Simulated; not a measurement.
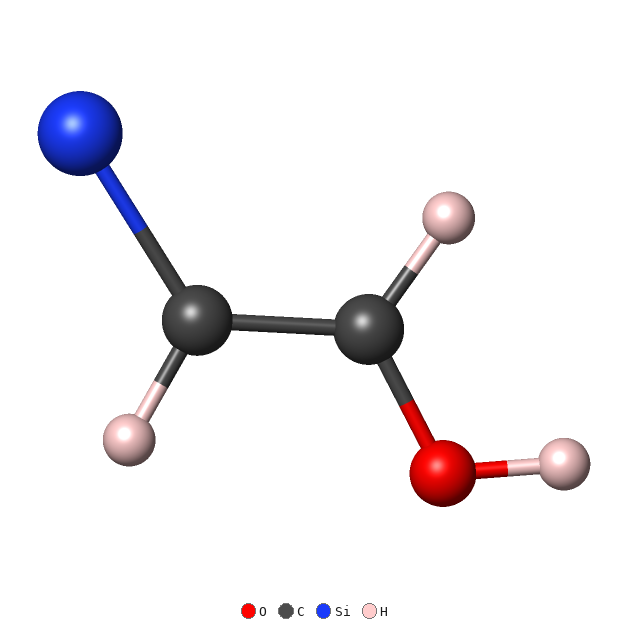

State: charge +1, singlet. The computed structure is the end point of a PBE0-D4/def2-TZVP optimisation. No frequency run is at hand to confirm it as a minimum. Level of theory: RKS PBE0-D4/def2-TZVPP.

Predict the main results.

The species is C2H3OSi(+).
- HOMO energy (Kohn–Sham orbital): −13.24 eV
- LUMO energy (Kohn–Sham orbital): −8.44 eV
- HOMO–LUMO gap: 4.79 eV
- dispersion correction: −9.6 kJ/mol

Cost: the PBE0-D4/def2-TZVPP run behind this (7 atoms in its input) took 2.4 s of wall time on 2 threads of Arm Neoverse V1. The host was shared with other jobs. The program was a development build.
